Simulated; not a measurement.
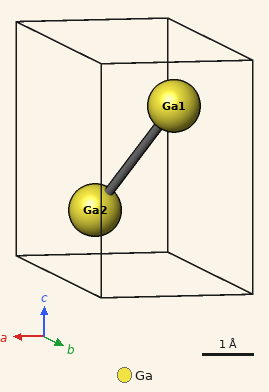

This is the input geometry for a relaxation of solid Ga (built on the hcp type) (coarse preliminary run). Style: ball-and-stick. Shown: the cell of the calculation, from a free direction.

Computed with an electronic-structure code, DFT PBE, scalar-relativistic, plane waves, PAW.

Input file:
```yaml
crystal:
  lattice:
    - [3.0259128626, 0.0, 0.0]
    - [-1.5129564313, 2.6205174086, 0.0]
    - [0.0, 0.0, 4.9423243422]
  atoms:
    - { symbol: Ga, position: [0.3333333333, 0.6666666667, 0.75] }
    - { symbol: Ga, position: [0.6666666667, 0.3333333333, 0.25] }
basis:
  ecutwfc: 420
  ecutrho_ratio: 4
kpoints:
  mp_grid: { grid: [8, 8, 4] }
hamiltonian:
  xc: pbe
scf:
  occupations: { method: gaussian, width: 0.05 }
output:
  forces: true
  stress: true
  eigenvalues: true
relax:
  f_tol: 0.03
  max_steps: 60
  cell: { stress_tol: 0.3 }
```

Q: What does the optimiser find from here?

A: After 1 accepted move (2 points after the start) the energy has fallen by 2.5 meV per atom. All forces vanish by symmetry, so only the cell relaxes. Pressure: −1.29 GPa at the start and −0.16 GPa at the end. At 1 point the geometry stayed and the basis and grid were re-selected for the new cell (energy shift of 0.2 meV per atom at most each time). The atoms keep their places relative to the cell (all moves are under 0.005 Å). The drawn cell changes as follows: a = b 3.026 → 2.998 Å (−0.9 %), c 4.942 → 4.898 Å (−0.9 %); the volume changes by −2.7 %. Near-neighbour distances that change, for instance: Ga1–Ga1 3.026 → 2.998 Å. The space group stays P6_3/mmc (No. 194). The run took roughly 3 core-seconds on a shared host.

Final geometry:

```xyz
2
Lattice="2.9977 0.0000 0.0000 -1.4988 2.5961 0.0000 0.0000 0.0000 4.8982" Properties=species:S:1:pos:R:3 pbc="T T T"
Ga    0.0000    1.7307    3.6736
Ga    1.4988    0.8654    1.2245
```

The end point in the same view:

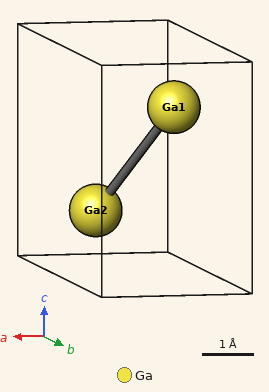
